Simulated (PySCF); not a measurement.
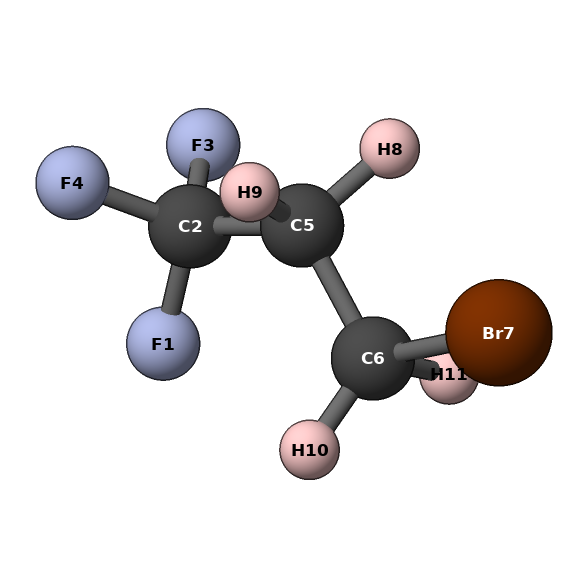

The questions are on isotropic NMR shieldings of the F atoms. Geometry: a frame of a GFN2-xTB molecular-dynamics simulation, not a minimum. Properties computed with GIAO PBE0/pcSseg-1 NMR shielding, non-relativistic, gas phase (PySCF 2.14.0).

Give the isotropic NMR shieldings of the F atoms atom by atom.

| atom | σ (ppm) |
| --- | --- |
| F1 | 268.0 |
| F3 | 227.6 |
| F4 | 229.7 |

Time and hardware: the PBE0/pcSseg-1 NMR shielding run behind this (11 atoms in its input) took 93 s on one thread (processor not recorded).
